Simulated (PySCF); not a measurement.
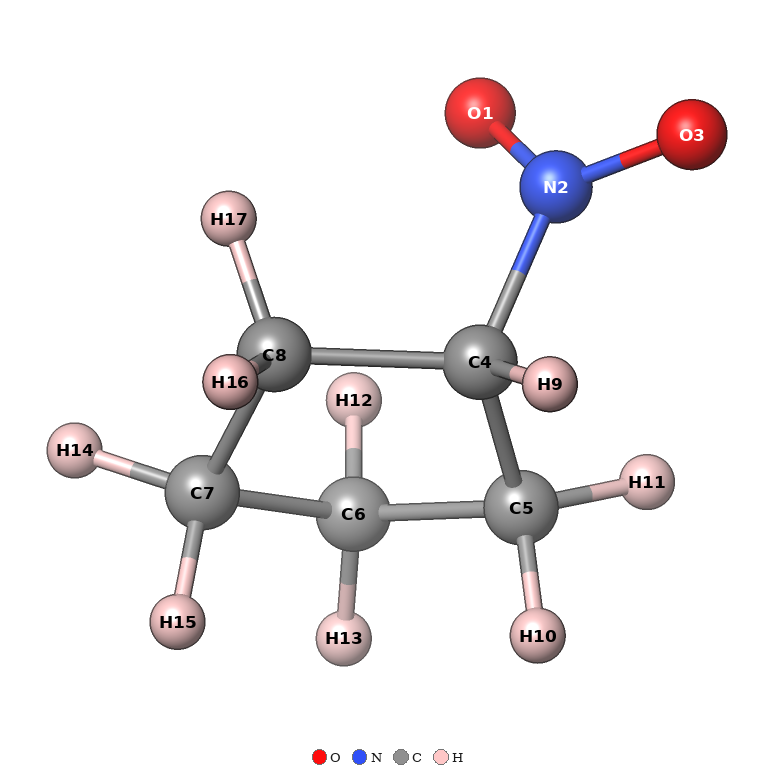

Depth is shown by fading: the farther an atom, the more it takes the colour of the background. The geometry was computed by an optimisation with PBE0-D3(BJ)/def2-SVP. No frequency run is at hand to confirm it as a minimum.

> How is the 5-membered ring C4–C5–C6–C7–C8 puckered?

It is an envelope, with C6 as the flap. The Cremer–Pople amplitude Q is 0.40 Å.

> Give the torsion angles round the ring, beginning with the bond from its second to its third atom.

−39°, 39°, −23°, −1°, 25°.

Time and hardware: the PBE0-D3(BJ)/def2-SVP geometry optimisation behind this (17 atoms in its input) took 83 s (wall time) on one thread of Intel Xeon Platinum 8488C, with a peak memory of 0.73 GiB. The host was shared with other jobs.
